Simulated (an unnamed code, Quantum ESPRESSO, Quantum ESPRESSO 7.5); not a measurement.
**Al(111), 3 layers, 2×2 cell, Se on a fcc site: simulated STM images**

What would a tunnelling microscope show on Al(111), 3 layers, 2×2 cell, Se on a fcc site at either bias?

Calculated with Quantum ESPRESSO 7.5; plane-wave DFT, PBE, GBRV ultrasoft pseudopotentials (geometry and cross-check by the unnamed code with PAW datasets; geometry under PBE).

## 1. Set-up

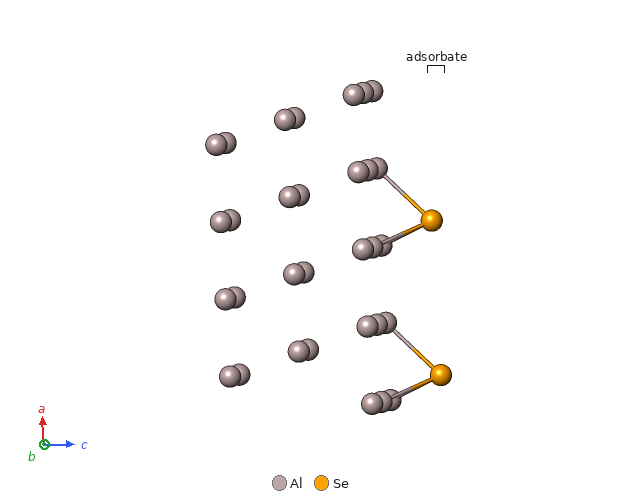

Start, viewed from the side, with the c axis across the page; aluminium light grey, selenium orange. 2×1×1 cells are drawn. Bonds to atoms that aren't drawn are left out. Some periodic images of atoms are drawn too.

The cell holds 13 atoms: 12 Al and 1 Se. Its edges and angles: a = 5.728 Å, b = 5.728 Å, c = 21.677 Å, α = 90.0°, β = 90.0°, γ = 60.0°. It derives from Al. Vacuum lies along c.

## 2. Geometry from the unnamed code

The geometry comes first, from a plane-wave PAW code, so that the later runs on this slab share one structure.

Contents of input.yaml:

```yaml
crystal:
  lattice:
    - [5.7275649276, 0.0, 0.0]
    - [2.8637824638, 4.9602167291, 0.0]
    - [0.0, 0.0, 21.6765371804]
  atoms:
    - { symbol: Al, position: [0.1666666666, 0.1666666666, 0.3459962234] }
    - { symbol: Al, position: [0.1666666666, 0.6666666666, 0.3459962234] }
    - { symbol: Al, position: [0.6666666666, 0.1666666666, 0.3459962234] }
    - { symbol: Al, position: [0.6666666666, 0.6666666666, 0.3459962234] }
    - { symbol: Al, position: [0.3333333334, 0.3333333334, 0.4538671702] }
    - { symbol: Al, position: [0.3333333334, 0.8333333333, 0.4538671702] }
    - { symbol: Al, position: [0.8333333334, 0.3333333334, 0.4538671702] }
    - { symbol: Al, position: [0.8333333334, 0.8333333333, 0.4538671702] }
    - { symbol: Al, position: [0.0, 0.0, 0.5617381171] }
    - { symbol: Al, position: [0.0, 0.5, 0.5617381171] }
    - { symbol: Al, position: [0.5, 0.0, 0.5617381171] }
    - { symbol: Al, position: [0.5, 0.5, 0.5617381171] }
    - { symbol: Se, position: [0.1666666667, 0.1666666667, 0.642626611] }
kpoints:
  mp_grid: { grid: [6, 6, 1] }
hamiltonian:
  xc: pbe
scf:
  occupations: { method: fermi_dirac, width: 0.05 }
  convergence: { dr2_threshold: 1.0e-08 }
relax:
  f_tol: 0.02
  constraints: [{ sites: [0, 1, 2, 3] }]
output:
  write_potential: true
  write_density: true
  volumetric_format: npy
```

Command:

```bash
$ dft run input.yaml --threads 4 --pin off --max-ram 8192MiB --backend cpu --events-out ev --progress --plain --runs-dir out
```

Numbers of over 12 decimals in the logs are rounded to 6 here.

The log of the run:

```text
Engine: dft, aarch64-unknown-linux-gnu
Pseudopotentials: kind: paw
Pseudopotential: Al, paw, valence charge 3, recommended cutoff 420 eV (normal), Al.paw
Pseudopotential: Se, paw, valence charge 16, recommended cutoff 420 eV (normal), Se.paw
Functional definition: PBE
  parameter kappa = 0.804
  parameter beta = 0.066725
  exchange = pbe_x(kappa = kappa, mu = beta*pi^2/3)
  correlation = pbe_c(beta = beta)
Crystal: 13 atoms, lattice volume = 615.830 Å³
Basis set: ecut = 420 eV, 12061 PW (Γ), exchange–correlation on 80×80×300 points (8 copies of the dense FFT grid, shifted against one another)
Bands: 39, of which v1, the nominal top of the filled ones, is band 26 counted from 1 (25 counted from 0)
Symmetry: 6 space group operations
Space group: P3m1 (ITA 156), of the structure as read, at distance tolerance 8.5e-5 Å
k-points: 7 of 36 (time reversal used)
Non-local potential: Al, projectors of the file, l = 0: 2, l = 1: 2, l = 2: 1
Non-local potential: Se, projectors of the file, l = 0: 2, l = 1: 2, l = 2: 3, l = 3: 1
PAW form: soft (Blöchl's): semilocal exchange-correlation on the pseudo side does not see the compensation charge
PAW one-centre angular grid: Al, 110 points (default); XC on 64 Gauss nodes
PAW one-centre angular grid: Se, 590 points (default); XC on 64 Gauss nodes
Initial density: superposition of atomic densities (neutral atoms: chi_scale 0, normalization atom), corrected by the library's trained network
Initial wavefunctions: pseudopotential atomic-orbital guess
Functional: x = pbe(κ = 0.804, μ = 0.219515), c = pbe(β = 0.066725)
SCF iter   1: F=—  HF=-11917.744444 eV  |F-HF|=—  |Δ(HF+E_count)|=         —  Δρ=1.73e-3  dr2=2.03e-1  ethr=1.77e-3  ⟨swp⟩=13.0  Hψ=1643  notcnv=0  defer=10
preconditioner: auto → LDOS  [insulator: Δε(μ)=0.140 eV  Ē_g=6.720 eV  σ=0.050 eV  W_gap=0.58  n_scr=66 (ndim 8)  ℏωp=9.7 eV  f_vac=0.532  D(μ)=5.57/eV (n_scr^D=14)  ε∞_Penn≈3.1  β→1.0]
SCF iter   2: F=—  HF=-11917.727961 eV  |F-HF|=—  |Δ(HF+E_count)|=   1.65e-2  Δρ=5.86e-4  dr2=3.41e-3  ethr=3.90e-4  ⟨swp⟩=4.3  Hψ=412  notcnv=0  defer=19
SCF iter   3: F=—  HF=-11917.728901 eV  |F-HF|=—  |Δ(HF+E_count)|=   9.40e-4  Δρ=1.89e-4  dr2=9.47e-4  ethr=6.55e-6  ⟨swp⟩=3.1  Hψ=491  notcnv=0  defer=19
SCF iter   4: F=—  HF=-11917.728862 eV  |F-HF|=—  |Δ(HF+E_count)|=   3.90e-5  Δρ=5.64e-5  dr2=5.84e-5  ethr=1.82e-6  ⟨swp⟩=2.4  Hψ=422  notcnv=0  defer=19
SCF iter   5: F=—  HF=-11917.728910 eV  |F-HF|=—  |Δ(HF+E_count)|=   4.86e-5  Δρ=1.60e-5  dr2=3.22e-6  ethr=1.12e-7  ⟨swp⟩=2.7  Hψ=505  notcnv=0  defer=19
SCF iter   6: F=—  HF=-11917.728922 eV  |F-HF|=—  |Δ(HF+E_count)|=   1.17e-5  Δρ=5.56e-6  dr2=4.59e-7  ethr=6.20e-9  ⟨swp⟩=2.6  Hψ=458  notcnv=0  defer=19
SCF iter   7: F=—  HF=-11917.728922 eV  |F-HF|=—  |Δ(HF+E_count)|=   3.17e-7  Δρ=1.81e-6  dr2=5.32e-8  ethr=8.83e-10  ⟨swp⟩=2.3  Hψ=393  notcnv=0  defer=19
SCF iter   8: F=-11917.728922 eV  HF=-11917.728922 eV  |F-HF|=4.91e-9  |Δ(HF+E_count)|=   5.38e-8  Δρ=5.14e-7  dr2=3.50e-9  ethr=1.92e-11  ⟨swp⟩=10.7  Hψ=1788  notcnv=0
SCF 1 converged in 8 iterations: F = -11917.728922 eV  dr2 = 3.50e-9
  greatest PAW one-centre occupation: 1.000 electrons in one spin orbital (limit 2), on the Se atom at site 12 (counted from 0), in its partial waves of l = 2
relax step   1: F+E_penalty+E_count = -11917.72892230 eV  Δ(F+E_penalty+E_count) = +0.000e0 eV  max|allowed force component| = 1.272e0 eV/Å  Δτ_max = 0.0000 Å  (8 SCF iters, accepted)
Initial density: handed on by an earlier stage of this run
Initial wavefunctions: those handed on with the density
iter 1 solved again at ethr=3.85e-4 eV; its pass at ethr=3.10e-3 eV (dr2=2.00e-1 eV) is discarded
SCF iter   1: F=—  HF=-11917.972401 eV  |F-HF|=—  |Δ(HF+E_count)|=         —  Δρ=2.85e-3  dr2=2.09e-1  ethr=3.85e-4  ⟨swp⟩=1.9  Hψ=1202  notcnv=0  defer=26
preconditioner: auto → LDOS  [metal: Δε(μ)=0.018 eV  Ē_g=6.711 eV  σ=0.050 eV  W_gap=0.09  n_scr=66 (ndim 8)  ℏωp=9.7 eV  f_vac=0.536  D(μ)=7.51/eV (n_scr^D=40)  β→1.0]
SCF iter   2: F=—  HF=-11917.940217 eV  |F-HF|=—  |Δ(HF+E_count)|=   3.22e-2  Δρ=1.77e-3  dr2=4.37e-2  ethr=3.85e-4  ⟨swp⟩=2.4  Hψ=452  notcnv=0  defer=26
SCF iter   3: F=—  HF=-11917.934169 eV  |F-HF|=—  |Δ(HF+E_count)|=   6.05e-3  Δρ=5.43e-4  dr2=5.52e-3  ethr=8.40e-5  ⟨swp⟩=2.3  Hψ=457  notcnv=0  defer=26
SCF iter   4: F=—  HF=-11917.933069 eV  |F-HF|=—  |Δ(HF+E_count)|=   1.10e-3  Δρ=1.33e-4  dr2=5.86e-4  ethr=1.06e-5  ⟨swp⟩=2.7  Hψ=442  notcnv=0  defer=26
SCF iter   5: F=—  HF=-11917.933039 eV  |F-HF|=—  |Δ(HF+E_count)|=   2.94e-5  Δρ=3.56e-5  dr2=2.82e-5  ethr=1.13e-6  ⟨swp⟩=2.1  Hψ=346  notcnv=0  defer=26
SCF iter   6: F=—  HF=-11917.933130 eV  |F-HF|=—  |Δ(HF+E_count)|=   9.11e-5  Δρ=1.02e-5  dr2=2.27e-6  ethr=5.42e-8  ⟨swp⟩=2.3  Hψ=398  notcnv=0  defer=26
SCF iter   7: F=—  HF=-11917.933147 eV  |F-HF|=—  |Δ(HF+E_count)|=   1.62e-5  Δρ=3.10e-6  dr2=6.30e-8  ethr=4.37e-9  ⟨swp⟩=2.4  Hψ=392  notcnv=0  defer=28
SCF iter   8: F=-11917.933147 eV  HF=-11917.933147 eV  |F-HF|=1.73e-8  |Δ(HF+E_count)|=   2.63e-7  Δρ=6.55e-7  dr2=4.12e-9  ethr=1.92e-11  ⟨swp⟩=10.9  Hψ=1824  notcnv=0
SCF 2 converged in 8 iterations: F = -11917.933147 eV  dr2 = 4.12e-9
relax step   2: F+E_penalty+E_count = -11917.93314699 eV  Δ(F+E_penalty+E_count) = -2.042e-1 eV  max|allowed force component| = 3.453e-1 eV/Å  Δτ_max = 0.1938 Å  (8 SCF iters, accepted)
SCF iter   1: F=—  HF=-11917.953366 eV  |F-HF|=—  |Δ(HF+E_count)|=         —  Δρ=8.29e-4  dr2=2.24e-2  ethr=2.26e-4  ⟨swp⟩=3.3  Hψ=650  notcnv=0  defer=24
preconditioner: auto → LDOS  [metal: Δε(μ)=0.078 eV  Ē_g=6.698 eV  σ=0.050 eV  W_gap=0.37  n_scr=66 (ndim 8)  ℏωp=9.7 eV  f_vac=0.533  D(μ)=6.84/eV (n_scr^D=38)  β→1.0]
SCF iter   2: F=—  HF=-11917.949911 eV  |F-HF|=—  |Δ(HF+E_count)|=   3.45e-3  Δρ=4.64e-4  dr2=3.53e-3  ethr=4.30e-5  ⟨swp⟩=2.7  Hψ=499  notcnv=0  defer=20
SCF iter   3: F=—  HF=-11917.949732 eV  |F-HF|=—  |Δ(HF+E_count)|=   1.79e-4  Δρ=9.16e-5  dr2=2.28e-4  ethr=6.78e-6  ⟨swp⟩=2.3  Hψ=421  notcnv=0  defer=20
SCF iter   4: F=—  HF=-11917.949704 eV  |F-HF|=—  |Δ(HF+E_count)|=   2.79e-5  Δρ=2.30e-5  dr2=1.04e-5  ethr=4.39e-7  ⟨swp⟩=2.3  Hψ=415  notcnv=0  defer=20
SCF iter   5: F=—  HF=-11917.949750 eV  |F-HF|=—  |Δ(HF+E_count)|=   4.58e-5  Δρ=6.16e-6  dr2=8.35e-7  ethr=2.00e-8  ⟨swp⟩=2.3  Hψ=412  notcnv=0  defer=20
SCF iter   6: F=—  HF=-11917.949763 eV  |F-HF|=—  |Δ(HF+E_count)|=   1.36e-5  Δρ=2.20e-6  dr2=7.08e-8  ethr=1.61e-9  ⟨swp⟩=2.1  Hψ=400  notcnv=0  defer=20
SCF iter   7: F=-11917.949764 eV  HF=-11917.949764 eV  |F-HF|=3.10e-9  |Δ(HF+E_count)|=   1.26e-7  Δρ=8.09e-7  dr2=9.03e-9  ethr=1.92e-11  ⟨swp⟩=10.3  Hψ=1768  notcnv=0
SCF 3 converged in 7 iterations: F = -11917.949764 eV  dr2 = 9.03e-9
relax step   3: F+E_penalty+E_count = -11917.94976361 eV  Δ(F+E_penalty+E_count) = -1.662e-2 eV  max|allowed force component| = 3.837e-2 eV/Å  Δτ_max = 0.0462 Å  (7 SCF iters, accepted)
SCF iter   1: F=—  HF=-11917.950146 eV  |F-HF|=—  |Δ(HF+E_count)|=         —  Δρ=1.34e-4  dr2=5.05e-4  ethr=2.42e-5  ⟨swp⟩=2.0  Hψ=580  notcnv=0  defer=20
preconditioner: auto → LDOS  [metal: Δε(μ)=0.077 eV  Ē_g=6.693 eV  σ=0.050 eV  W_gap=0.37  n_scr=66 (ndim 8)  ℏωp=9.7 eV  f_vac=0.533  D(μ)=6.81/eV (n_scr^D=38)  β→1.0]
SCF iter   2: F=—  HF=-11917.950078 eV  |F-HF|=—  |Δ(HF+E_count)|=   6.77e-5  Δρ=4.26e-5  dr2=3.08e-5  ethr=9.72e-7  ⟨swp⟩=3.0  Hψ=483  notcnv=0  defer=20
SCF iter   3: F=—  HF=-11917.950116 eV  |F-HF|=—  |Δ(HF+E_count)|=   3.82e-5  Δρ=1.73e-5  dr2=6.49e-6  ethr=5.92e-8  ⟨swp⟩=2.1  Hψ=408  notcnv=0  defer=20
SCF iter   4: F=—  HF=-11917.950130 eV  |F-HF|=—  |Δ(HF+E_count)|=   1.34e-5  Δρ=5.61e-6  dr2=4.35e-7  ethr=1.25e-8  ⟨swp⟩=2.0  Hψ=404  notcnv=0  defer=20
SCF iter   5: F=—  HF=-11917.950130 eV  |F-HF|=—  |Δ(HF+E_count)|=   2.74e-8  Δρ=1.21e-6  dr2=1.66e-8  ethr=8.37e-10  ⟨swp⟩=2.7  Hψ=463  notcnv=0  defer=20
SCF iter   6: F=-11917.950130 eV  HF=-11917.950130 eV  |F-HF|=1.03e-8  |Δ(HF+E_count)|=   4.29e-8  Δρ=4.23e-7  dr2=2.43e-9  ethr=1.92e-11  ⟨swp⟩=9.6  Hψ=1679  notcnv=0
SCF 4 converged in 6 iterations: F = -11917.950130 eV  dr2 = 2.43e-9
relax step   4: F+E_penalty+E_count = -11917.95012977 eV  Δ(F+E_penalty+E_count) = -3.662e-4 eV  max|allowed force component| = 1.026e-2 eV/Å  Δτ_max = 0.0131 Å  (6 SCF iters, accepted)
NSCF: frozen V_eff on 7 k-points
the band table was solved once a step of the walk had ended and its energy, with any forces and stress, was formed, with the checks that follow a solve (1879 applications of the Hamiltonian). They found nothing against the state; the energy, forces and stress were not computed again (output.eigenvalues in the input reference)
WARN: The output density's exchange-correlation potential varies sharply where the density is thin. Do not read a vacuum level from v_tot or v_xc, or from such a field of the output density. On a cell that repeats whose density bears no net charge and no dipole along the vacuum's axis use v_es (v_loc + v_h of the components); under efield.dipole_correction with no amplitude use v_es + v_field, which holds any externa [...]
SCF converged after 6 iterations
Free energy (F): -11917.950130 eV
Harris-Foulkes:  -11917.950130 eV  (|F-HF|=1.03e-8)
Internal energy: -11917.895748 eV  (E = F + TS)
E sigma→0 (E₀):  -11917.922939 eV
Entropy (-TS):   -0.054381 eV (-4.183 meV/atom)
Fermi energy:    0.277246 eV
--- Per-component energies (eV) ---
  E_band       = -655.149690
  E_kinetic    = 382.336869
  E_local      = -14459.741683  (includes V_loc(G=0)·N_el)
  E_nonlocal   = -470.663809
  E_hartree    = 7077.486444
  E_xc         = -574.980445
  E_vxc        = -437.433815  (∫ρ·V_xc dr)
  E_paw        = -7519.001250  (= ΣΔE_a)
  E_vpaw       = 175.378147  (= ΣTr[D̂ρ^β])
  E_aug_tail   = -0.000615  (compensation charges beyond the density's cutoff)
  E_ewald      = 3646.668739
  E_smearing   = -0.054381  (= −TS)
  E_closure    = 0.000000  (closes the sum)
  Σ components = -11917.950130   (vs F -11917.950130, Δ=0.00e0)
--- Forces (eV/Å), atoms counted from 1 ---
  atom   1  Al     0.00000000    -0.00000000     0.09535776
  atom   2  Al     0.03257210    -0.01880551    -0.03032995
  atom   3  Al     0.00000000     0.03761102    -0.03032995
  atom   4  Al    -0.03257210    -0.01880551    -0.03032995
  atom   5  Al     0.00006307     0.00003641    -0.00055743
  atom   6  Al     0.00000000    -0.00007282    -0.00055743
  atom   7  Al    -0.00006307     0.00003641    -0.00055743
  atom   8  Al     0.00000000     0.00000000    -0.00056496
  atom   9  Al    -0.00231185    -0.00133475    -0.00299791
  atom  10  Al     0.00000000     0.00266950    -0.00299791
  atom  11  Al     0.00231185    -0.00133475    -0.00299791
  atom  12  Al     0.00000000     0.00000000    -0.00341112
  atom  13  Se     0.00000000     0.00000000     0.01026038
  max |Σ_I F_I| component: 1.38e-5 eV/Å
--- Band table (eV; the first three rows and the last of 7) ---
  k-point 0: bands = [... 22 lower, -2.0661, -2.0661, -1.2077, -0.1731, -0.1731, -0.1031, 0.7711, 0.9544, ... 9 higher]
  k-point 1: bands = [... 22 lower, -1.6895, -1.5395, -1.0762, -0.3011, -0.1796, 0.2332, 0.9870, 1.2913, ... 9 higher]
  k-point 2: bands = [... 22 lower, -0.9414, -0.6800, -0.1470, 0.1236, 0.3940, 0.7945, 1.5151, 1.6735, ... 9 higher]
  k-point 6: bands = [... 22 lower, -0.7194, -0.6931, -0.2103, -0.1993, 1.1564, 2.0227, 2.0425, 2.0800, ... 9 higher]
--- Relaxed structure (4 steps of the walk, 4 accepted, 0 SCFs on fresh bases) ---
  F+E_penalty+E_count = -11917.95012977 eV   max|allowed force component| = 1.026e-2 eV/Å
  atoms:
    - { symbol: Al, position: [0.166667, 0.166667, 0.345996] }
    - { symbol: Al, position: [0.166667, 0.666667, 0.345996] }
    - { symbol: Al, position: [0.666667, 0.166667, 0.345996] }
    - { symbol: Al, position: [0.666667, 0.666667, 0.345996] }
    - { symbol: Al, position: [0.332592, 0.332592, 0.454950] }
    - { symbol: Al, position: [0.332592, 0.834816, 0.454950] }
    - { symbol: Al, position: [0.834816, 0.332592, 0.454950] }
    - { symbol: Al, position: [0.833333, 0.833333, 0.450437] }
    - { symbol: Al, position: [-0.00893481, -0.00893481, 0.561268] }
    - { symbol: Al, position: [-0.00893481, 0.517870, 0.561268] }
    - { symbol: Al, position: [0.517870, -0.00893481, 0.561268] }
    - { symbol: Al, position: [0.500000, 0.5, 0.555532] }
    - { symbol: Se, position: [0.166667, 0.166667, 0.643336] }
```

Elapsed: 15 s, on 4 threads of Arm Neoverse V1, shared host; peak memory 0.92 GiB; 56 s of CPU time.

Step by step:

```tsv
step	energy less that of the first step (eV)	largest force component (eV/Å)
1	0.0000	1.2721
2	-0.2042	0.3453
3	-0.2208	0.0384
4	-0.2212	0.0103
```

Forces are held to the 6 operations that the run works with; a distortion that breaks them can't arise in this run.

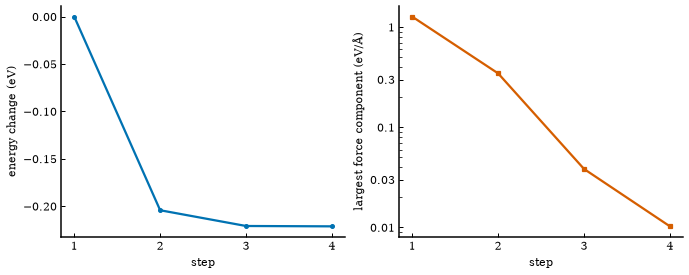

Energy and largest force along the relaxation.

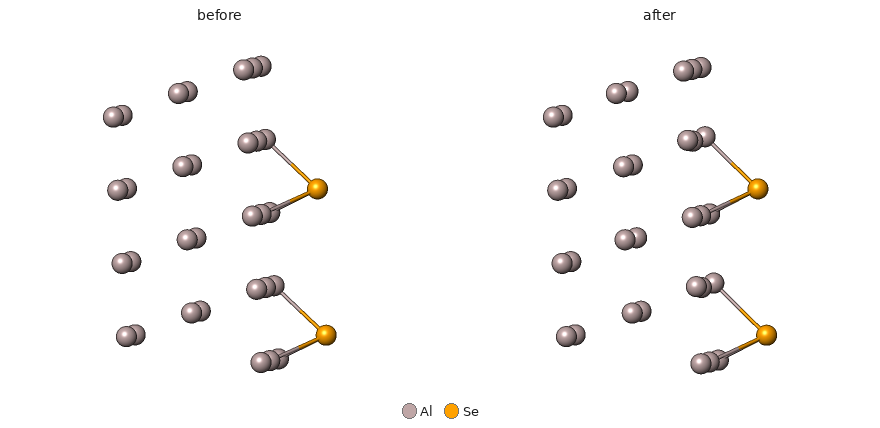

The structure before and after the relaxation, drawn at the same scale. Bonds to atoms that aren't drawn are left out.

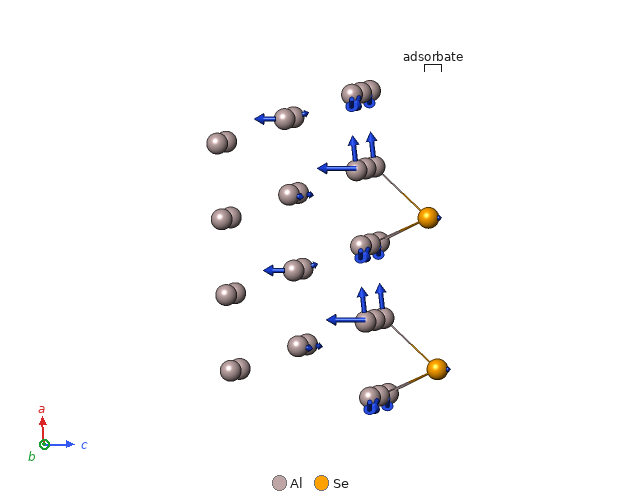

Displacements in the relaxation, exaggerated; the longest in the cell stands for 0.13 Å. Bonds to atoms that aren't drawn are left out. 2×1×1 cells are drawn. Some periodic images of atoms are drawn too.

The atoms that moved most (Å):

```tsv
atom	dx	dy	dz	length
Al12	0.000	0.000	-0.135	0.135
Al11	0.077	-0.044	-0.010	0.089
Al9	-0.077	-0.044	-0.010	0.089
Al10	0.000	0.089	-0.010	0.089
Al8	0.000	0.000	-0.074	0.074
Al5	-0.006	-0.004	0.023	0.025
Al6	0.000	0.007	0.023	0.025
Al7	0.006	-0.004	0.023	0.025
```

The relaxation lowers the energy by 17 meV an atom. Held were the atoms numbered 1, 2, 3 and 4; the forces quoted are those on the free ones.

Numbers from this step:

```
free energy             : -11917.9501 eV
energy at zero smearing : -11917.9229 eV
smearing term TS        : 0.05438 eV
Fermi energy            : 0.2772 eV
symmetry operations     : 6
```

(Continued in part 2 of 4.)

[Logs are printed without paths, hosts, clocks, repeated set-up lines and the standing remarks that a program may print on its own settings, such as how far it seeks lower states.]

[Hosts, paths, dates, database ids (printed as entryN), source tags and the programs' standing remarks are cut or masked in the printed files.]

[Maps of the electrostatic potential energy from the unnamed code leave out the sawtooth potential of an applied field or a dipole correction, so their vacuum need not be flat; planar profiles and work functions include it.]
